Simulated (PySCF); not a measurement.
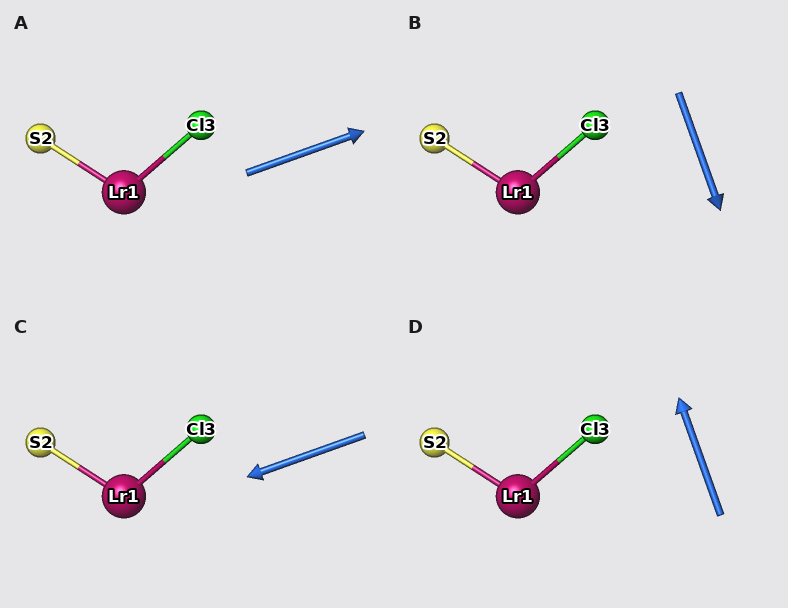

The same molecule four times, each with an arrow. The species is neutral and a spin singlet. Computed geometry: PBE0/RSC97/def2-SVP with core potentials optimisation. Method: RKS-based PBE0, Lr Stuttgart RSC 1997 with ECP60, S def2-SVP, Cl def2-SVP; scalar-relativistic core potentials; density fitting (PySCF 2.14.0).

**Which arrow points along the dipole moment, from the negative to the positive end?**

B. The dipole moment is 7.34 D; it points from the side of S2 to the side of Lr1 (the outermost atoms at the two ends).

The search tried a few shapes and spins; others may lie lower.

Time and hardware: the PySCF run behind this (3 atoms in its input) took 44 s of wall time on 4 threads (processor not recorded).
